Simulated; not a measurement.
# Phonons of Pt-Ti-Ti-Pt stack of (100) layers, part 2 of 3

Question: is the lattice of Pt-Ti-Ti-Pt stack of (100) layers stable, and if so, what are its coupling constant and resistivity?

DFT PBEsol, scalar-relativistic, plane waves, PAW; PAW set soft_1.

So far: The starting structure; Rough relaxation.

### 3. Relaxing cell and atoms

The structure is brought to rest under this functional.

File input.yaml:

```yaml
crystal:
  lattice:
    - [2.7774887832, 0.0, 0.0]
    - [0.0, 2.7774887832, 0.0]
    - [0.0, 0.0, 36.1997735946]
  atoms:
    - { symbol: Pt, position: [0.0, 0.0, 0.1590751328] }
    - { symbol: Ti, position: [0.5, 0.5, 0.2087300598] }
    - { symbol: Ti, position: [0.0, 0.0, 0.2664079948] }
    - { symbol: Pt, position: [0.5, 0.5, 0.3160629217] }
  periodic: [true, true, false]
kpoints:
  mp_grid: { grid: [10, 10, 1] }
hamiltonian:
  xc: pbesol
  pseudopotentials: { kind: paw, paw: { folder: soft_1 }, xc_functional: pbe }
scf:
  occupations: { method: gaussian, width: 0.1 }
output:
  forces: true
  stress: true
  eigenvalues: true
relax:
  adjacent_minimum: "off"
  f_tol: 0.005
  max_steps: 80
  cell: { stress_2d_tol: 0.02 }
```

On the command line:

```
$ dft run input.yaml --threads 4 --pin off --max-ram 12288MiB --backend cpu --events-out ev --progress --plain --runs-dir out
```

Numbers of over 12 decimals in the logs are rounded to 6 here.

The log of the run:

```text
[the first part of the log is left out]
  E_aug_tail   = 0.002072  (compensation charges beyond the density's cutoff)
  E_ewald      = 119326.246282
  E_core_change = 0.852832  (= ΣΔE_core)
  E_smearing   = -0.015717  (= −TS)
  E_closure    = -0.000000  (closes the sum)
  Σ components = -29719.476546   (vs F -29719.476546, Δ=0.00e0)
--- Forces (eV/Å), atoms counted from 1 ---
  atom   1  Pt    -0.00000000     0.00000000     0.00056615
  atom   2  Ti     0.00000000     0.00000000    -0.00011927
[...]
0.000000      -0.006679       0.000000
        0.000000       0.000000       0.000000
  P = ½ c Tr σ = -0.0067 N/m
--- Band table (eV; the first three rows and the last of 21) ---
[...]
--- Relaxed structure (7 steps of the walk, 7 accepted, 1 SCFs on fresh bases) ---
[...]
cell:  # Å, volume = 309.3601 Å³
    - [2.923339, 0, 0.0]
    - [0, 2.923339, 0.0]
    - [0.0, 0.0, 36.1997735946]
  atoms:
    - { symbol: Pt, position: [0, 0, 0.167127] }
    - { symbol: Ti, position: [0.5, 0.5, 0.209968] }
    - { symbol: Ti, position: [0, 0, 0.265170] }
    - { symbol: Pt, position: [0.5, 0.5, 0.308011] }
```

It took 57 s on 4 threads of Arm Neoverse V1, shared host; peak memory 0.75 GiB.

Relaxation path:

| step | energy less that of the first step (eV) | largest force component (eV/Å) | volume (Å³) |
| --- | --- | --- | --- |
| 1 | 0.0000 | 0.4501 | 279.26 |
| 2 | -0.0877 | 0.1607 | 289.71 |
| 3 | -0.1449 | 0.2593 | 306.21 |
| 4 | -0.1520 | 0.0569 | 311.69 |
| 5 | -0.1534 | 0.0406 | 309.16 |
| 6 | -0.1535 | 0.0083 | 309.18 |
| 7 | -0.1535 | 0.0003 | 309.36 |
| 8 | -0.1553 | 0.0006 | 309.36 |

The log counts 1 steps on a newly chosen plane-wave basis, not all of them marked here; energy and pressure can jump at such steps.

| cell as run | before | after | change |
| --- | --- | --- | --- |
| a (Å) | 2.777 | 2.923 | +5.3 % |
| b (Å) | 2.777 | 2.923 | +5.3 % |

The atoms that moved most (Å, along periodic axes as changes of fractional coordinates times the final cell, across vacuum about the mean position):

| atom | dx | dy | dz | length |
| --- | --- | --- | --- | --- |
| Pt1 | 0.000 | 0.000 | 0.291 | 0.291 |
| Pt4 | 0.000 | 0.000 | -0.291 | 0.291 |
| Ti3 | 0.000 | 0.000 | -0.045 | 0.045 |
| Ti2 | 0.000 | 0.000 | 0.045 | 0.045 |

The relaxed structure:

```cif
data_structure
_symmetry_space_group_name_H-M 'P 1'
_symmetry_Int_Tables_number 1
_cell_length_a 2.9233
_cell_length_b 2.9233
_cell_length_c 36.1998
_cell_angle_alpha 90.000
_cell_angle_beta 90.000
_cell_angle_gamma 90.000
_cell_volume 309.36
loop_
_atom_site_label
_atom_site_type_symbol
_atom_site_fract_x
_atom_site_fract_y
_atom_site_fract_z
_atom_site_occupancy
Pt1 Pt 0.00000 0.00000 0.16713 1
Ti2 Ti 0.50000 0.50000 0.20997 1
Ti3 Ti 0.00000 0.00000 0.26517 1
Pt4 Pt 0.50000 0.50000 0.30801 1
```

The relaxation ends with a largest force component of 5.7e-4 eV/Å.

### 4. Tight relaxation

Phonons are second derivatives about the minimum, so the remaining forces must be small: the thresholds are tightened.

input.yaml, the sections that differ from step 3:

```yaml
crystal:
  lattice:
    - [2.9233393817, 0.0, 0.0]
    - [0.0, 2.9233393817, 0.0]
    - [0.0, 0.0, 36.1997735946]
  atoms:
    - { symbol: Pt, position: [0.0, 0.0, 0.1671266833] }
    - { symbol: Ti, position: [0.5, 0.5, 0.2099682383] }
    - { symbol: Ti, position: [0.0, 0.0, 0.2651698162] }
    - { symbol: Pt, position: [0.5, 0.5, 0.3080113712] }
  periodic: [true, true, false]
scf:
  occupations: { method: methfessel_paxton, width: 0.2 }
relax:
  adjacent_minimum: "off"
  f_tol: 0.001
  max_steps: 60
  cell: { stress_2d_tol: 0.002 }
# kpoints, hamiltonian, output: as in step 3
```

The log of the run:

```text
[the first part of the log is left out]
  E_aug_tail   = 0.002071  (compensation charges beyond the density's cutoff)
  E_ewald      = 119356.042498
  E_core_change = 0.852832  (= ΣΔE_core)
  E_smearing   = 0.001670  (= −TS)
  E_closure    = 0.000000  (closes the sum)
  Σ components = -29719.467750   (vs F -29719.467750, Δ=0.00e0)
--- Forces (eV/Å), atoms counted from 1 ---
  atom   1  Pt     0.00000000     0.00000000     0.00001630
  atom   2  Ti     0.00000000    -0.00000000     0.00001053
[...]
-0.000000      -0.000597      -0.000000
        0.000000       0.000000       0.000000
  P = ½ c Tr σ = -0.0006 N/m
--- Band table (eV; the first three rows and the last of 21) ---
[...]
--- Relaxed structure (3 steps of the walk, 2 accepted, 1 SCFs on fresh bases) ---
[...]
cell:  # Å, volume = 309.3250 Å³
    - [2.923174, 0, 0.0]
    - [0, 2.923174, 0.0]
    - [0.0, 0.0, 36.1997735946]
  atoms:
    - { symbol: Pt, position: [0, 0.0, 0.167150] }
    - { symbol: Ti, position: [0.5, 0.5, 0.209990] }
    - { symbol: Ti, position: [0, 0.0, 0.265148] }
    - { symbol: Pt, position: [0.5, 0.5, 0.307988] }
```

Run time: 30 s. Hardware: 4 threads; peak memory 0.75 GiB.

Little changed from the start: no atom moved by 0.005 Å and no cell edge by 0.1 %.

### 5. Phonons: q 2×2×1, k 6×6×1

Before any scattering is computed, the phonons show whether the structure is a minimum.

input.yaml, the sections that differ from step 4:

```yaml
crystal:
  lattice:
    - [2.9231735769, 0.0, 0.0]
    - [0.0, 2.9231735769, 0.0]
    - [0.0, 0.0, 36.1997735946]
  atoms:
    - { symbol: Pt, position: [0.0, 0.0, 0.1671498524] }
    - { symbol: Ti, position: [0.5, 0.5, 0.2099897873] }
    - { symbol: Ti, position: [0.0, 0.0, 0.2651482672] }
    - { symbol: Pt, position: [0.5, 0.5, 0.3079882021] }
  periodic: [true, true, false]
kpoints:
  mp_grid: { grid: [6, 6, 1] }
output:
  eigenvalues: true
phonons:
  method: dfpt
  qmesh: [2, 2, 1]
  temperatures: { t_max: 1000, t_step: 50 }
  qpath:
    path: [[0.0, 0.0, 0.0], [0.0, 0.5, 0.0], [0.5, 0.5, 0.0], [0.0, 0.0, 0.0]]
    npoints: 10
# hamiltonian, scf: as in step 4
# relax: removed
```

The log of the run:

```text
Warning: crystal.symmetry: narrowed to the stabiliser of the run's FFT grids — unitary ops 16 → 8. A phonons.method: dfpt run fills in the rows of the dynamical matrix that it does not solve by its symmetry operations, which is exact only for operations that map its FFT grids onto themselves: filled in by any other, the frequencies could depend on the order in which like atoms are typed, or, by more than the grids' own error, on where the crystal sits among the grids' points. Excluded: 8 operations. The run can therefore solve more perturbations, solve them on more k-points, or both, and cost more. [rest of the remark cut]
[...]
Crystal: 4 atoms, lattice volume = 309.325 Å³
Basis set: ecut = 420 eV, 5949 PW (Γ), exchange–correlation on 40×40×486 points (8 copies of the dense FFT grid, shifted against one another)
Bands: 36, of which v1, the nominal top of the filled ones, is band 30 counted from 1 (29 counted from 0)
Symmetry: 16 space group operations
k-points: 10 of 36 (irreducible under 8 space group operations)
[...]
SCF iter   1: F=—  HF=-29726.229780 eV  |F-HF|=—  |Δ(HF+E_count)|=         —  Δρ=8.39e-2  dr2=1.11e2  ethr=3.10e-3  ⟨swp⟩=18.6  Hψ=5790  notcnv=0
automatic band count: the SCF goes on with 42 bands, as 36 were too few: they end inside the smearing window of the response
[...]
SCF iter   2: F=—  HF=-29722.893844 eV  |F-HF|=—  |Δ(HF+E_count)|=    3.34e0  S|Δr|=    0.00e0  Δρ=5.61e-2  dr2=1.42e1  ethr=3.10e-3  ⟨swp⟩=4.9  Hψ=1323  notcnv=0  defer=31
[...]
SCF iter  14: F=-29719.442748 eV  HF=-29719.442748 eV  |F-HF|=6.18e-11  |Δ(HF+E_count)|=  6.00e-10  S|Δr|=    0.00e0  Δρ=2.98e-8  dr2=2.55e-12  ethr=1.00e-12  ⟨swp⟩=24.5  Hψ=3550  notcnv=0
SCF 1 converged in 14 iterations: F = -29719.442748 eV  dr2 = 2.55e-12
[...]
phonons: the bands overlap, so this run is a metal and interpolates without the dipole-dipole term. If the crystal is really an insulator or semiconductor, its LO-TO splitting is missing
NSCF: frozen V_eff on 10 k-points
WARN: eigensolver did not converge (k=0): 1 band(s) unlocked after 2 eigensolves, warm-restarted (20 sweeps on the last) at ethr=2.94e-12 eV (storage-precision floor; scheduled 1.00e-12 eV) (lowest unlocked band 41, counted from 0; max residual 2.18e-4 eV among the unlocked bands, 2.18e-4 eV over every band; other slots of this pass that fall short are told together in one closing line; warning suppressed until the next SCF loop or pass starts)
WARN: eigensolver did not converge in 5 slots of this pass, the one above among them; of largest residual over every band (k=0): 1 band(s) unlocked (lowest unlocked band 41, counted from 0; max residual 2.18e-4 eV among the unlocked bands, 2.18e-4 eV over every band); of lowest unlocked band (k=0): band 41
[...]
DFPT response loops at q = (0, 0, 0) (fractional): preconditioner auto → none (partly filled bands, converged f_vac=0.750); β = 0.50; Broyden in place of MSR1
[...]
SCF converged after 14 iterations
Stability not checked: this state was not tested for a lower state beside it, because cold or Methfessel-Paxton smearing, or corrected tetrahedra, fill the levels in a way that the test cannot read (fill_not_monotonic; see scf.lower_state_search)
Free energy (F): -29719.442748 eV
[...]
Internal energy: -29719.448053 eV  (E = F + TS)
E sigma→0 (E₀):  -29719.444075 eV
Entropy (-TS):   0.005304 eV (1.326 meV/atom)
Fermi energy:    -5.002811 eV
[...]
--- Band table (eV; the first three rows and the last of 10) ---
  k-point 0: bands = [... 26 lower, -6.5816, -6.5609, -6.3093, -5.8178, -5.6590, -4.4719, -3.5545, -3.5545, ... 8 higher]
  k-point 1: bands = [... 26 lower, -7.0280, -6.9796, -5.7596, -5.6812, -5.2029, -4.1413, -3.7905, -3.7117, ... 8 higher]
  k-point 2: bands = [... 26 lower, -7.4652, -7.3940, -5.5247, -5.3996, -4.6370, -4.1030, -3.8062, -3.5695, ... 8 higher]
  k-point 9: bands = [... 26 lower, -5.2168, -5.2168, -5.1741, -5.1741, -3.6989, -3.6989, -2.1543, -2.1543, ... 8 higher]
  ° read free of the cell's end (the report's vacuum.weakly_bound_levels)
--- Phonons (Γ-DFPT): 8 representative perturbations + reference (Σ response iterations 54) ---
  ASR residual: 2.633e-5 → 0.000e0 eV/Å²; symmetrization residual: 1.756e-5 eV/Å²
  The last average, over the group as it would stand without the narrowing to the FFT grids, took up to 8.898e-6 eV/Å² of the zone centre's force constants
  ASR residual per site (eV/Å²): 2.35e-6 2.30e-5 2.63e-5 5.91e-6
  Γ frequencies (cm⁻¹): 0.00 0.00 0.00 60.59 60.59 75.66 169.79 169.79 202.30 253.58 253.58 299.34
--- Phonons (arbitrary-q DFPT): 3 irreducible q on the 2×2×1 mesh ---
  q = [0.0000, 0.0000, 0.0000] (star 1, of the zone-centre solve; hermiticity 3.40e-6, symmetrization 1.56e-12, taken by the last average 8.61e-7): -0.00 0.00 0.00 60.59 60.59 75.66 169.79 169.79 202.30 253.58 253.58 299.34
  q = [0.0000, -0.5000, 0.0000] (star 2, 12 solved perturbations on 16 of 36 k-point pairs; hermiticity 9.76e-7, symmetrization 1.83e-8, taken by the last average 4.70e-7): 53.11 53.11 59.66 59.66 96.32 96.32 204.08 204.08 218.38 218.38 343.80 343.80
  q = [-0.5000, -0.5000, 0.0000] (star 1, 8 solved perturbations in 104 linear systems a pass and spin channel, the states on 16 of 36 k-point pairs; hermiticity 1.38e-6, symmetrization 9.91e-9, taken by the last average 4.79e-7): 102.04 102.04 110.55 110.55 115.70 115.70 203.82 203.82 301.20 301.20 351.03 351.03
  sum rule: each row above includes the acoustic sum rule's correction from the zone centre's row sums; it moved no ω² by more than (0.39 cm⁻¹)²
  mesh force constants: q→R imaginary residual 1.32e-17; ASR residual 2.633e-5 → 0.000e0 eV/Å²; symmetrization residual 5.329e-15 eV/Å²
  interpolated dispersion: 31 rows × 12 modes
  density of states and harmonic sums: on the 22×22×1 q-mesh, interpolated from the force constants of a 2×2×1 supercell (no non-analytic term)
  largest difference from the sums on the solved wave vectors: F 1.62e-1 eV, S 2.22e-4 and C_V 5.98e-5 eV/K
  zero-point energy: 0.123656 eV/cell   skipped modes (ω ≤ 0): 8, of them read as no rigid motion or as one in doubt: 5 (4.959e-2 modes/cell left out, lowest -9.92 cm⁻¹)   left out of the sums: 4.65e-3 of the cell's modes: C_V's classical limit lies that fraction below 3 k_B per atom; for a crystal, a wire or a layer, F and S can be off by more, and a phonons.interpolated_qmesh denser along its periods is the remedy for the sampling
```

Elapsed: 4.4 min, on 4 threads; peak memory 1.2 GiB; 17 min of CPU time.

This step gave:

| Quantity | Value |
| --- | --- |
| zero point energy | 0.1237 eV/cell |
| share of imaginary modes in the plain interpolation between solved wavevectors | 0.0055 |
| highest frequency, solved or plainly interpolated | 351.0 cm⁻¹ |

Solved on the 2×2×1 mesh alone; all other wavevectors are interpolated. Phonon branches along the path, in cm⁻¹:

| point | branch 1 | branch 2 | branch 3 | branch 4 | branch 9 | branch 10 | branch 11 | branch 12 |
| --- | --- | --- | --- | --- | --- | --- | --- | --- |
| Γ | 0 | 0 | 0 | 61 | 202 | 254 | 254 | 299 |
| X | 53 | 53 | 60 | 60 | 218 | 218 | 344 | 344 |
| M | 102 | 102 | 110 | 110 | 301 | 301 | 351 | 351 |
| Γ | 0 | 0 | 0 | 61 | 202 | 254 | 254 | 299 |

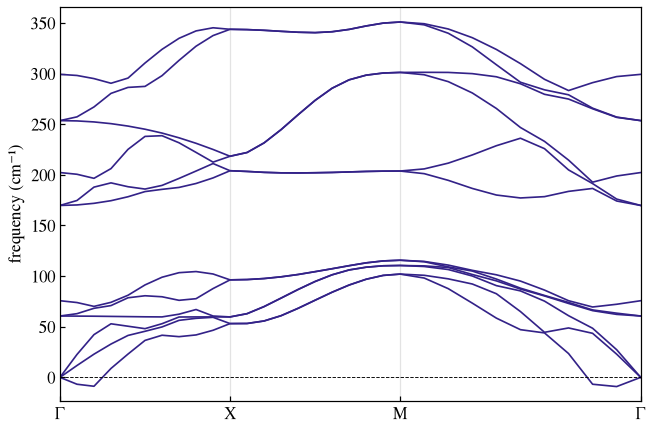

Phonon branches along the path.

Lowest modes at the softest wavevector of the mesh. The modes at q = (0.000, 0.500, 0.000) (shares of kinetic energy by element, %):

| mode | frequency (cm⁻¹) | Pt % | Ti % |
| --- | --- | --- | --- |
| 1 | 53.1 | 83 | 17 |
| 2 | 53.1 | 83 | 17 |
| 3 | 59.7 | 100 | 0 |
| 4 | 59.7 | 100 | 0 |
| 5 | 96.3 | 90 | 10 |
| 6 | 96.3 | 90 | 10 |

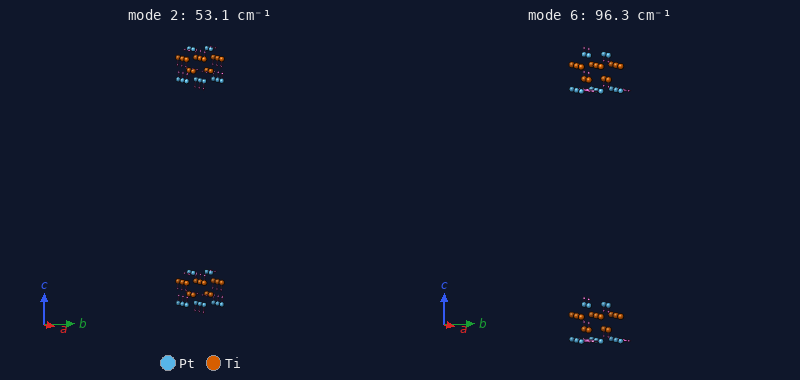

Displacement patterns of modes 2 and 6 at q = (0.000, 0.500, 0.000); arrows are exaggerated. 2×2×2 cells are drawn. Some periodic images of atoms are drawn too.

The modes has structure finer than the step of the table below, so its rows give means over 25 cm⁻¹, whole bins alone (the curve runs from -19.4 to 371 cm⁻¹). Peaks (cm⁻¹: height): Pt 81.3: 0.0952, 103.4: 0.0996; Ti 44.5: 0.00886, 186.9: 0.0459, 236.0: 0.0364, 287.6: 0.0438, 297.4: 0.0444, 341.6: 0.0635.

Phonopy on the run's constants, 19x19x1 mesh, Gaussian sigma 2.8 cm⁻¹. Modes against wavenumber; means over each step; values in 1/cm⁻¹/cell:

| wavenumber (cm⁻¹) | Pt | Ti |
| --- | --- | --- |
| 0 | 0.00303 | 7.6e-4 |
| 25 | 0.00722 | 0.00164 |
| 50 | 0.0493 | 0.00659 |
| 75 | 0.0820 | 0.00532 |
| 100 | 0.0763 | 0.00318 |
| 125 | 0.00427 | 1.1e-4 |
| 150 | 8.4e-7 | 3.5e-6 |
| 175 | 0.00467 | 0.0204 |
| 200 | 0.00591 | 0.0378 |
| 225 | 0.00344 | 0.0313 |
| 250 | 0.00113 | 0.0258 |
| 275 | 8.3e-4 | 0.0273 |
| 300 | 8.3e-4 | 0.0304 |
| 325 | 4.6e-4 | 0.0261 |
| 350 | 3.8e-4 | 0.0233 |

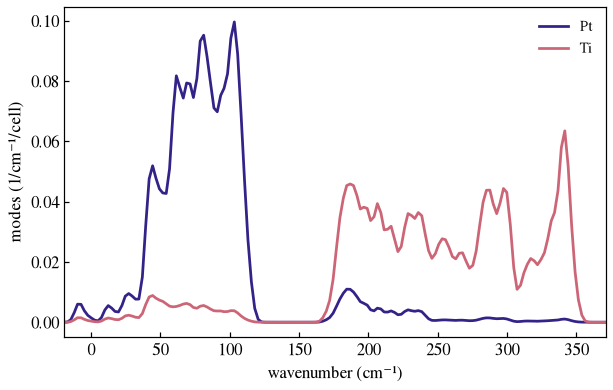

Modes, plotted against wavenumber.

No LO-TO term; unit eigenvectors of the mass-weighted matrix. Modes at Γ, with each element's share of the kinetic energy:

| mode | frequency (cm⁻¹) | symmetry | Pt % | Ti % |
| --- | --- | --- | --- | --- |
| 1 | 0.0 | unnamed | 80 | 20 |
| 2 | 0.0 | unnamed | 80 | 20 |
| 3 | 0.0 | unnamed | 80 | 20 |
| 4 | 60.6 | Eg | 97 | 3 |
| 5 | 60.6 | Eg | 97 | 3 |
| 6 | 75.7 | A1g | 94 | 6 |
| 7 | 169.8 | Eu | 20 | 80 |
| 8 | 169.8 | Eu | 20 | 80 |
| 9 | 202.3 | A2u | 20 | 80 |
| 10 | 253.6 | Eg | 3 | 97 |
| 11 | 253.6 | Eg | 3 | 97 |
| 12 | 299.3 | A1g | 6 | 94 |

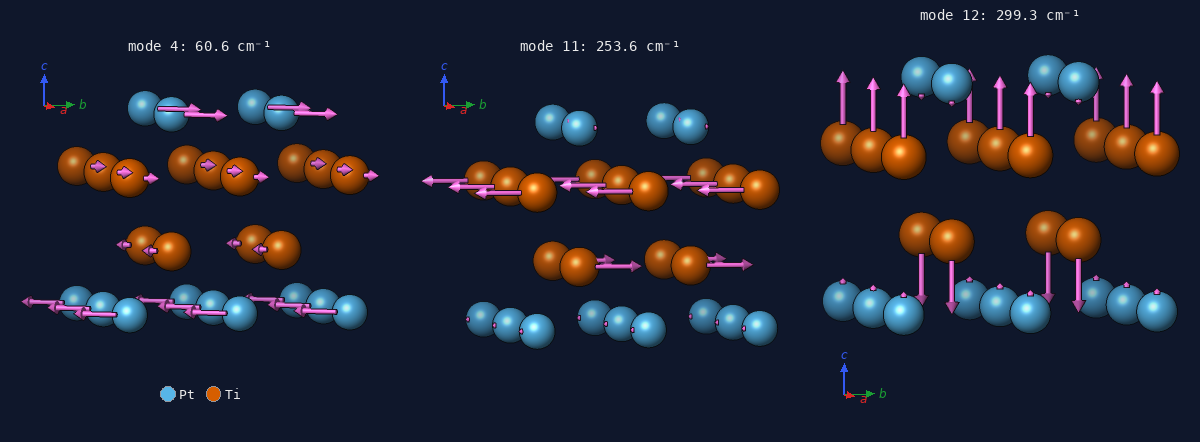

Displacement patterns of modes 4, 11 and 12 at Γ; arrows are exaggerated. 2×2×1 cells are drawn. Some periodic images of atoms are drawn too.

Among the solved wavevectors the lowest mode, translations apart, is 53.1 cm⁻¹, so these are real on this k mesh.

(Part 2 of 3 ends here.)

[Logs are printed without paths, hosts, clocks, repeated set-up lines and the standing remarks that a program may print on its own settings, such as how far it seeks lower states.]

[Hosts, paths, dates, database ids (printed as entryN), source tags and the programs' standing remarks are cut or masked in the printed files.]
